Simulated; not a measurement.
**CH8OSi2 (SMILES C[SiH2][SiH2]O): HF/STO-3G**

What is the energy change on altering one bond length of CH8OSi2 at HF/STO-3G? 

The calculation is run with an electronic-structure code.

88 further runs of the same task are left out: 88 set aside as unsound or not needed. Runs told in other sessions of the task aren't counted.

## 1. The system as given

CH8OSi2: 12 atoms, total charge 0, spin state singlet. SMILES: `C[SiH2][SiH2]O`. The shape is that of a PBE0-D4/def2-TZVP optimisation. This is one conformer, not always the lowest.

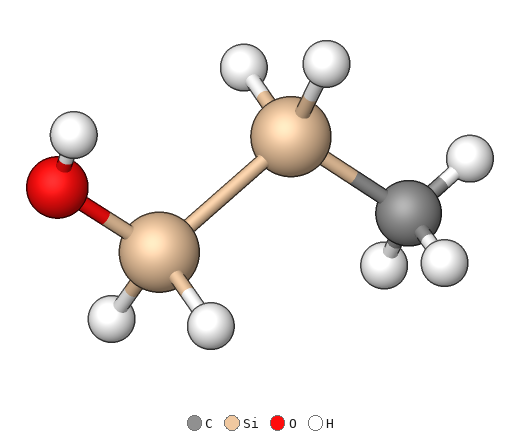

Viewed from a chosen angle; carbon grey, silicon light orange, oxygen red, hydrogen white.

## 2. The energy at HF/STO-3G

Input file in.yaml:

```yaml
crystal:
  periodic: [false, false, false]
  atoms:
    - symbol: C
      position_ang: [-1.363900, 1.513800, -0.148900]
    - symbol: Si
      position_ang: [-0.392800, 0.194400, 0.769900]
    - symbol: Si
      position_ang: [0.929600, -1.075200, -0.697500]
    - symbol: O
      position_ang: [1.869100, -2.191700, 0.084900]
    - symbol: H
      position_ang: [-0.692800, 2.186400, -0.687200]
    - symbol: H
      position_ang: [-1.958800, 2.110300, 0.546100]
    - symbol: H
      position_ang: [-2.043300, 1.060200, -0.874000]
    - symbol: H
      position_ang: [-1.318500, -0.701500, 1.520400]
    - symbol: H
      position_ang: [0.506600, 0.832900, 1.777800]
    - symbol: H
      position_ang: [1.768000, -0.141100, -1.510100]
    - symbol: H
      position_ang: [0.088400, -1.859400, -1.638400]
    - symbol: H
      position_ang: [2.426500, -1.874200, 0.796300]
basis:
  gaussian:
    orbitals: STO-3G
magnetization:
  spin_polarized: false
hamiltonian:
  xc: hf
accuracy: high
output: {orbitals: {seedname: orbitals}}
```

Command:

```bash
$ dft run in.yaml --threads 1 --pin off --max-ram 2610MiB --events-out events.jsonl --progress --plain --runs-dir runs
```

The program printed:

```text
Warning: RAYON_NUM_THREADS=1 ignored (pool sized by the plan → 1); use --threads N
Functional definition: HF
  name "HF"
  exchange = exact_x
  correlation = 0
738 factors; integrals over basis functions are off by at most 1.1e-8 eV
mean field evaluation 1: about -18696.1430 eV, gradient 2.2e1 eV
mean field evaluation 2: about -18696.2284 eV, gradient 2.2e1 eV
mean field evaluation 4: about -18698.0025 eV, gradient 1.2e0 eV
mean field evaluation 8: about -18698.0085 eV, gradient 2.7e-6 eV
mean field -18698.00853882 eV, -687.1391398363 hartree, gradient 1.0e-8 eV, S^2 0.000000; 0 other end points of the search recorded, 0 dependent functions left out
reference -18698.00853882 eV, -687.1391398363 hartree; 25, 25 occupied and 11, 11 virtual orbitals, 738 factors
Total energy: -18698.00853882 eV, -687.1391398363 hartree
```

Run time: 0.32 s. Hardware: 1 thread of Intel Xeon 6975P-C (Granite Rapids), shared host.

## 3. The distorted shape

Input file molecule.yaml:

```yaml
crystal:
  periodic: [false, false, false]
  atoms:
    - {symbol: C, position_ang: [-1.615405, 1.233587, 0.094866]}
    - {symbol: Si, position_ang: [-0.644305, -0.085813, 1.013666]}
    - {symbol: Si, position_ang: [0.678095, -1.355413, -0.453734]}
    - {symbol: O, position_ang: [1.617595, -2.471913, 0.328666]}
    - {symbol: H, position_ang: [-0.944305, 1.906187, -0.443434]}
    - {symbol: H, position_ang: [-2.210305, 1.830087, 0.789866]}
    - {symbol: H, position_ang: [-2.294805, 0.779987, -0.630234]}
    - {symbol: H, position_ang: [-1.570005, -0.981713, 1.764166]}
    - {symbol: H, position_ang: [0.255095, 0.552687, 2.021566]}
    - {symbol: H, position_ang: [1.768000, -0.141100, -1.510100]}
    - {symbol: H, position_ang: [-0.163105, -2.139613, -1.394634]}
    - {symbol: H, position_ang: [2.174995, -2.154413, 1.040066]}
basis:
  gaussian:
    orbitals: STO-3G
hamiltonian:
  xc: hf
accuracy: high
output:
  orbitals: {seedname: orbitals}
```

Command:

```bash
$ dft run molecule.yaml --threads 1 --pin off --max-ram 2610MiB --events-out events.jsonl --progress --plain --runs-dir runs
```

The program printed:

```text
Warning: RAYON_NUM_THREADS=1 ignored (pool sized by the plan → 1); use --threads N
Functional definition: HF
  name "HF"
  exchange = exact_x
  correlation = 0
738 factors; integrals over basis functions are off by at most 2.8e-9 eV
mean field evaluation 1: about -18693.7121 eV, gradient 2.3e1 eV
mean field evaluation 2: about -18693.7939 eV, gradient 2.3e1 eV
mean field evaluation 4: about -18695.8840 eV, gradient 1.4e0 eV
mean field evaluation 8: about -18695.8925 eV, gradient 2.5e-5 eV
mean field -18695.89253200 eV, -687.0613780197 hartree, gradient 2.6e-8 eV, S^2 0.000000; 0 other end points of the search recorded, 0 dependent functions left out
reference -18695.89253200 eV, -687.0613780197 hartree; 25, 25 occupied and 11, 11 virtual orbitals, 738 factors
Total energy: -18695.89253200 eV, -687.0613780197 hartree
```

Wall time 0.3 s (1 thread of Intel Xeon 6975P-C (Granite Rapids), shared host).

## 4. Summary of results

At HF/STO-3G:

| quantity | value |
| --- | --- |
| first shape: total energy | -687.13914 Eh |
| first shape: HOMO energy | -7.78 eV |
| first shape: LUMO energy | 10.84 eV |
| first shape: HOMO–LUMO gap | 18.63 eV |
| distorted shape: total energy | -687.06138 Eh |
| distorted shape: HOMO energy | -7.39 eV |
| distorted shape: LUMO energy | 8.46 eV |
| distorted shape: HOMO–LUMO gap | 15.85 eV |
| energy change with the Si3–H10 bond stretched from 1.495 to 1.944 Å | 2.116 eV |

**Reading.** With the Si3–H10 bond stretched from 1.495 to 1.944 Å the energy rises by 2.12 eV (49 kcal/mol). The first shape isn't relaxed at this level, so the change isn't measured from a minimum. The minimal basis adds a large error of its own.
